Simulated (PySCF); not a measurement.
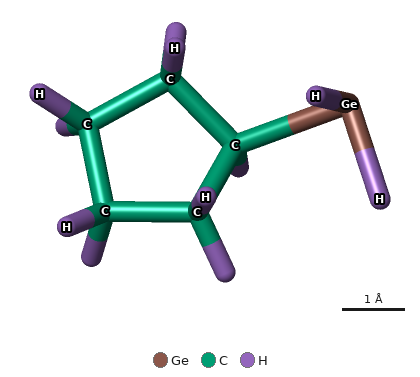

*The structure (stick view, seen at a tilt). Sticks mark near contacts.*

Bond lengths as drawn: C–C 1.52 to 1.54 Å, C–Ge 2.06 Å, C–H 1.09 to 1.10 Å and Ge–H 1.68 Å.

NMR shielding calculation of C$_{5}$H$_{11}$Ge (charge −1)

- system: C$_{5}$H$_{11}$Ge, charge −1
- method: GIAO PBE0/pcseg-1 NMR shielding, non-relativistic, gas phase (PySCF 2.14.0)

The geometry comes from this level: GFN2-xTB. Figures and captions count atoms from 1; the log counts them from 0 in places.

Output:
```
coarse grid: 60512 points
cycle   1  E = -2273.3036843934  dE = -2.521e-01  |g| = 4.509e-01  |ddm| = 3.964e+00
cycle   2  E = -2273.2667983968  dE =  3.689e-02  |g| = 6.150e-01  |ddm| = 1.728e+00
cycle   3  E = -2273.3705459578  dE = -1.037e-01  |g| = 6.542e-02  |ddm| = 8.974e-01
cycle   4  E = -2273.3717509142  dE = -1.205e-03  |g| = 2.272e-02  |ddm| = 1.405e-01
cycle   5  E = -2273.3718833767  dE = -1.325e-04  |g| = 7.054e-03  |ddm| = 3.641e-02
cycle   6  E = -2273.3718951634  dE = -1.179e-05  |g| = 1.936e-03  |ddm| = 1.060e-02
cycle   7  E = -2273.3718961439  dE = -9.805e-07  |g| = 2.397e-04  |ddm| = 3.612e-03
final grid: 128176 points
cycle   8  E = -2273.3718670650  dE = -1.150e-07  |g| = 2.575e-04  |ddm| = 3.251e-03
cycle   9  E = -2273.3718670611  dE =  3.924e-09  |g| = 2.946e-04  |ddm| = 1.028e-03
cycle  10  E = -2273.3718670868  dE = -2.572e-08  |g| = 4.099e-05  |ddm| = 4.817e-04
cycle  11  E = -2273.3718670873  dE = -4.716e-10  |g| = 9.016e-06  |ddm| = 6.343e-05
```

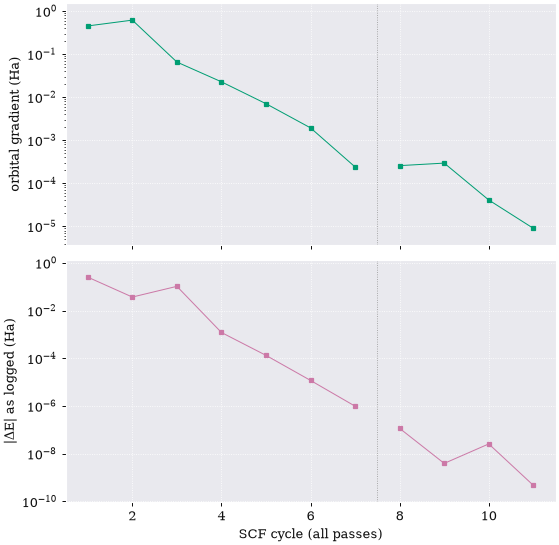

*Convergence of the self-consistent field: orbital gradient and size of the energy change against the SCF cycle. The dotted line marks the change from a coarse to the final integration grid.*

The first 7 cycles use a coarse grid, the final grid takes over at cycle 8, and the field converges after 11 cycles in all.

```
converged SCF energy = -2273.3718670873

GIAO shielding tensors (ppm)
atom      isotropic    diamagn.    paramagn.     s11        s22        s33       span
  0 Ge    1649.497    2752.571   -1103.074   1389.885   1667.098   1891.508    501.623
  1 C      156.475     241.639     -85.164    141.344    152.094    175.988     34.644
  2 C      144.555     244.502     -99.947    105.225    146.539    181.901     76.677
  3 C      164.874     247.096     -82.222    133.963    176.642    184.017     50.054
  4 C      163.911     246.645     -82.735    133.130    174.732    183.870     50.740
  5 C      153.425     245.010     -91.584    122.577    155.524    182.175     59.598
  6 H       28.543      28.527       0.016     22.814     27.514     35.301     12.487
  7 H       27.709      28.502      -0.793     22.280     26.287     34.560     12.279
  8 H       31.597      31.610      -0.013     28.381     29.992     36.418      8.037
  9 H       30.104      31.055      -0.951     23.728     31.988     34.595     10.867
 10 H       29.722      31.335      -1.612     24.836     29.556     34.775      9.939
 11 H       30.723      30.778      -0.056     25.365     29.035     37.768     12.403
 12 H       30.424      30.497      -0.073     25.413     28.218     37.642     12.229
 13 H       30.443      30.396       0.047     25.518     28.257     37.555     12.037
 14 H       30.711      30.691       0.020     25.416     28.994     37.721     12.305
 15 H       30.049      30.708      -0.659     24.881     29.483     35.782     10.901
 16 H       30.598      30.769      -0.171     24.444     32.108     35.243     10.800
```

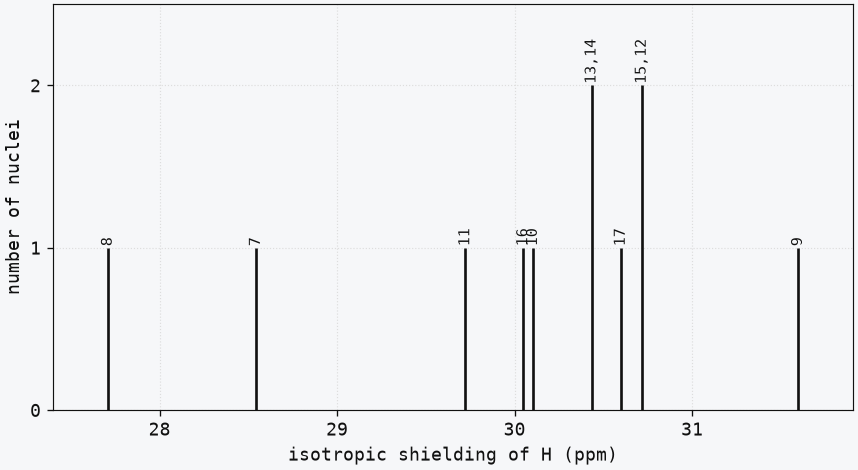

*Isotropic shieldings of the hydrogen nuclei in this fixed geometry, labelled by atom number; shielding grows to the right, so chemical shift grows to the left.*

The least shielded is H8 (27.7 ppm), the most shielded H9 (31.6 ppm).

This output came from the following input.

The input:
```
{"job": {"kind": "nmr", "xc": "PBE0", "basis": "pcseg-1", "pop": false}, "charge": -1, "multiplicity": 1}
Ge     2.728482    -0.482219    -0.314982
C      0.696962    -0.639210    -0.012050
C      0.140701     0.074624     1.204159
C     -1.370712     0.214387     0.950997
C     -1.533245     0.157768    -0.579538
C     -0.107148     0.000881    -1.132047
H      2.663247     1.177991    -0.052233
H      3.032010    -0.687128     1.321182
H      0.412150    -1.703651     0.048887
H      0.601957     1.062428     1.264891
H      0.358286    -0.452715     2.134470
H     -1.912875    -0.612637     1.420484
H     -1.771161     1.144540     1.365947
H     -2.028270     1.052819    -0.969773
H     -2.145266    -0.703693    -0.865523
H     -0.086576    -0.579353    -2.059284
H      0.314460     0.987199    -1.344997
```

The first line tells a small driver script what to run in PySCF; the rest is the geometry in Å.

Launch command:
```bash
OMP_NUM_THREADS=1 python <driver script> task.json out
```

Results in brief:

| quantity | value |
| --- | --- |
| outcome | converged |
| total energy | −2273.371867 hartree |
| HOMO | −0.18 eV |
| LUMO | 4.73 eV |
| isotropic shielding, Ge | 1649.5 ppm |
| isotropic shielding, C | 144.6 to 164.9 ppm |
| isotropic shielding, H | 27.7 to 31.6 ppm |
| hardware | 1 CPU thread, shared host |
| wall time | 29 s |
| peak memory | 0.84 GiB |

Notes:

Spin–orbit coupling is left out, which matters for the heavy atoms.

Hardware used: one thread of Arm Neoverse N1. The machine was shared with other jobs.
